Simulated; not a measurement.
```xyz
6
charge 1, multiplicity 1
Cl   -1.5663    0.0748   -1.6203
C    -0.8182    0.4313   -0.2288
Al    1.0766   -0.1329    0.2387
Cl    0.4264   -1.8037    1.2593
H    -1.5124    0.8464    0.5112
H     2.3939    0.5841   -0.1601
```

Describe the molecule in this file.

The species is CH₂AlCl₂⁺. The point group is C1. Coordination, clear cases only: 1 C trigonal planar.

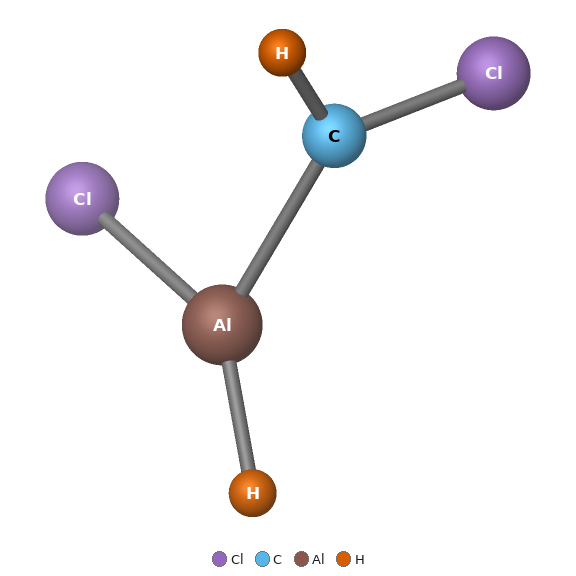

(Drawn from a calculation with the program.)

Timing: the PBE-D4/def2-TZVPP run behind this (6 atoms in its input) needed 2.7 s on 2 threads of Arm Neoverse V1. The host was shared, and the program was a development build.
